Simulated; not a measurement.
# Mo4Rh3: a trial structure relaxed

Where does this trial cell of Mo4Rh3 go when cell and atoms are let free?

Program: an electronic-structure code. Level of theory: DFT PBE, scalar-relativistic, plane waves, PAW. These are calculated values, not measurements.

1 further run of the same task is left out (it didn't finish). Runs told in other sessions of the task aren't counted.

## (1) The system as given

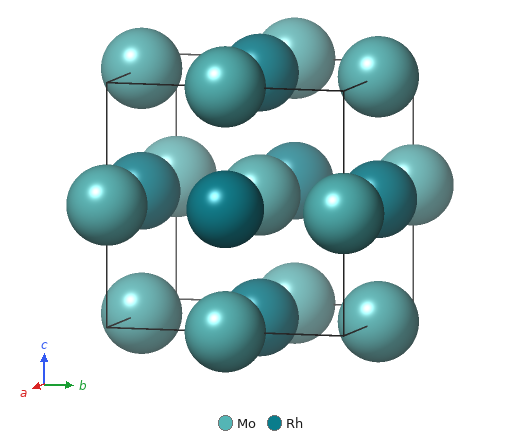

The starting structure, seen slightly off an axis (molybdenum teal, rhodium blue). Atoms on the faces are drawn again on the opposite ones.

As a file:

```
Mo Rh
1.0
     4.93056    0.00000    0.00000
     0.00000    4.93056    0.00000
     0.00000    0.00000    4.93056
Mo Rh
4 3
Cartesian
  2.4653 0.0000 0.0000
  0.0000 2.4653 0.0000
  0.0000 0.0000 2.4653
  2.4653 2.4653 2.4653
  0.0000 2.4653 2.4653
  2.4653 0.0000 2.4653
  2.4653 2.4653 0.0000
```

Recipe of the guess: random cell by space group and Wyckoff sites (Pm-3m, No. 221). The dimensions are guesses.

## (2) A first look at the guess

Input file input.yaml:

```yaml
crystal:
  lattice:
    - [4.93056333, 0.0, 0.0]
    - [0.0, 4.93056333, 0.0]
    - [0.0, 0.0, 4.93056333]
  atoms:
    - { symbol: Mo, position: [0.5, 0.0, 0.0] }
    - { symbol: Mo, position: [0.0, 0.5, 0.0] }
    - { symbol: Mo, position: [0.0, 0.0, 0.5] }
    - { symbol: Mo, position: [0.5, 0.5, 0.5] }
    - { symbol: Rh, position: [0.0, 0.5, 0.5] }
    - { symbol: Rh, position: [0.5, 0.0, 0.5] }
    - { symbol: Rh, position: [0.5, 0.5, 0.0] }
basis:
  ecutwfc: 420
kpoints:
  mp_grid: { grid: [4, 4, 4] }
hamiltonian:
  xc: pbe
scf:
  occupations: { method: gaussian, width: 0.1 }
  lower_state_search: "off"
output:
  forces: true
  stress: true
  eigenvalues: true
```

The run is started by

```bash
dft run input.yaml --threads 1 --pin off --max-ram 2560MiB --backend cpu --events-out ev --progress --plain --runs-dir out
```

Log, shortened:

```text
Warning: RAYON_NUM_THREADS=1 ignored (pool sized by the plan → 1); use --threads N
[...]
Pseudopotentials: kind: paw
Pseudopotential: Mo, paw, valence charge 14, recommended cutoff 420 eV (normal), Mo.paw
Pseudopotential: Rh, paw, valence charge 17, recommended cutoff 420 eV (normal), Rh.paw
Functional definition: PBE
[...]
Crystal: 7 atoms, lattice volume = 119.864 Å³
Basis set: ecut = 420 eV, 2325 PW (Γ), exchange–correlation on 72×72×72 points (8 copies of the dense FFT grid, shifted against one another)
Bands: 65, of which v1, the nominal top of the filled ones, is band 54 counted from 1 (53 counted from 0)
Symmetry: 48 space group operations
Space group: Pm-3m (ITA 221), of the structure as read, at distance tolerance 4.9e-5 Å
[...]
Free energy (F): -39024.669467 eV
[...]
E sigma→0 (E₀):  -39024.634895 eV
Entropy (-TS):   -0.069143 eV (-9.878 meV/atom)
Fermi energy:    18.631761 eV
[...]
--- Forces (eV/Å), atoms counted from 1 ---
  atom   1  Mo    -0.00000000    -0.00000000     0.00000000
  atom   2  Mo     0.00000000     0.00000000    -0.00000000
  atom   3  Mo     0.00000000     0.00000000     0.00000000
  atom   4  Mo     0.00000000    -0.00000000    -0.00000000
  atom   5  Rh     0.00000000     0.00000000     0.00000000
  atom   6  Rh    -0.00000000    -0.00000000     0.00000000
  atom   7  Rh     0.00000000    -0.00000000    -0.00000000
[...]
--- Stress (GPa, compression-positive) ---
       12.970718      -0.000000       0.000000
       -0.000000      12.970718       0.000000
        0.000000       0.000000      12.970718
  P = ⅓ Tr σ = 12.9707 GPa (129.707 kbar)
--- Band table (eV; the first three rows and the last of 10) ---
[...]
```

Wall time 3.4 s (1 thread of Intel Xeon at 2.60GHz (Ice Lake), shared host); peak memory 0.46 GiB.

The probe gives pressure 13.0 GPa, largest force 0.00 eV/Å, gap on this mesh none (metal). A guess like this is first relaxed loosely on the coarse mesh.

(Part 1 of 3 ends here.)
